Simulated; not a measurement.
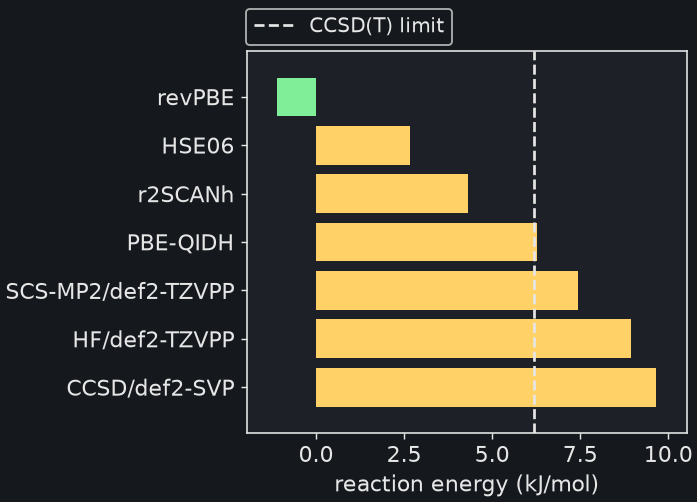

Electronic reaction energy of C₂H₈OSi (CC[SiH2]O) + SiH₃ ([SiH3]) [doublet] → C₂H₇OSi (CC[SiH]O) [doublet] + SiH₄ ([SiH4]) (SMILES in brackets) at several levels (functionals in def2-TZVPP unless a basis is named), isolated molecules at PBE0-D4 triple-zeta geometries, minima by their frequencies, no zero-point or thermal terms. The line is frozen-core CCSD(T) at the basis limit (MP2 extrapolated from triple and quadruple zeta, plus CCSD(T) less MP2 in a smaller set). PBE-QIDH holds a correlation term that converges slowly with the basis, so part of the distance to the limit is basis error. No dispersion term is added to PBE-QIDH. The distance of SCS-MP2/def2-TZVPP and CCSD/def2-SVP to the limit includes basis error.

> What range do the values span, the line included?

From −1.1 kJ/mol (revPBE) to 9.7 kJ/mol (CCSD/def2-SVP).

> What do zero-point energy and temperature add?

Zero-point change 1.5 kJ/mol; at 298.15 K and 1 bar the CCSD(T) limit plus thermal terms gives an enthalpy of reaction of 7.4 and a free energy of 10.3 kJ/mol (harmonic PBE0-D4 modes, ideal gas).

Known limits of this run: one conformer of each flexible molecule.
